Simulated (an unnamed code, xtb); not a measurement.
# Ligand exchange: SiH2(SiH3)Br + CCl3F → SiH2(SiH3)Cl + CBrCl2F

Species: SiH2(SiH3)Br, singlet; CCl3F `FC(Cl)(Cl)Cl`, singlet; SiH2(SiH3)Cl, singlet; CBrCl2F (bromodichlorofluoromethane) `FC(Cl)(Cl)Br`, singlet. The partners trade Br for Cl: Si–Br and C–Cl bonds give way to Si–Cl and C–Br.

Shapes, held fixed at every level: PBE0-D4/def2-TZVP. Programs: unnamed code, xtb 6.7.1, xtb 6.7.1 later snapshot. The zero-point and thermal change to 298 K, harmonic and unscaled (PBE0-D4/def2-TZVP), is -0.2 kJ/mol.

```
                level                    kind  ΔH(298 K) (kJ/mol)  less CCSD(T)/def2-TZVPP core time (sum over the molecules)
             GFN2-xTB          semi-empirical               +19.2                    +20.9                                  -
    PBE-D4/def2-TZVPP                     GGA                -0.8                     +0.9                               20 s
  BHLYP-D4/def2-TZVPP           global hybrid                -0.2                     +1.5                               26 s
r2SCAN0-D4/def2-TZVPP           global hybrid                +2.0                     +3.7                               42 s
   wB97M-V/def2-TZVPP  range-separated hybrid                +0.6                     +2.3                               89 s
   wB97X-V/def2-TZVPP  range-separated hybrid                +0.6                     +2.3                               63 s
     CCSD(T)/def2-SVP   coupled cluster or CI                +8.0                     +9.7                               23 s
   CCSD(T)/def2-TZVPP   coupled cluster or CI                -1.7                      0.0                            6.6 min
```

The highest level, CCSD(T)/def2-TZVPP, gives ΔH(298 K) = -1.7 kJ/mol; the levels span -1.7 to +19.2. That is about zero within the method's error. They disagree on the sign: 5 of 8 are positive. The column of differences is taken from that level and isn't an error. No measured value is set beside it here. Relativity is left out for Br unless named. Correlated rows may include outer-core shells of Br, which these sets cover unevenly. Core time is wall time times threads, on shared x86 and Arm servers, and rough.

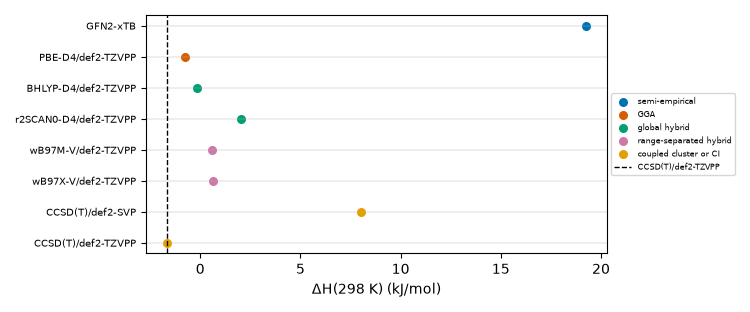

The values of the table, level by level.

Cost: wall time, on various AMD EPYC, Arm Neoverse and Intel Xeon processors (where recorded). BHLYP-D4/def2-TZVPP single point in the unnamed code (4 runs, 5 to 8 atoms), 0.95 to 3.9 s each on 2 to 4 threads; wB97X-V/def2-TZVPP single point in the unnamed code (4 runs, 5 to 8 atoms), 2.1 to 10 s each on 2 to 4 threads; PBE0-D4/def2-TZVP vibrational analysis in the unnamed code (4 runs, 5 to 8 atoms), 30 s to 2.9 min each on 2 to 4 threads. The times give a sense of scale, and aren't a controlled comparison. Some hosts were shared, so the times are rough. The unnamed code was a development build.
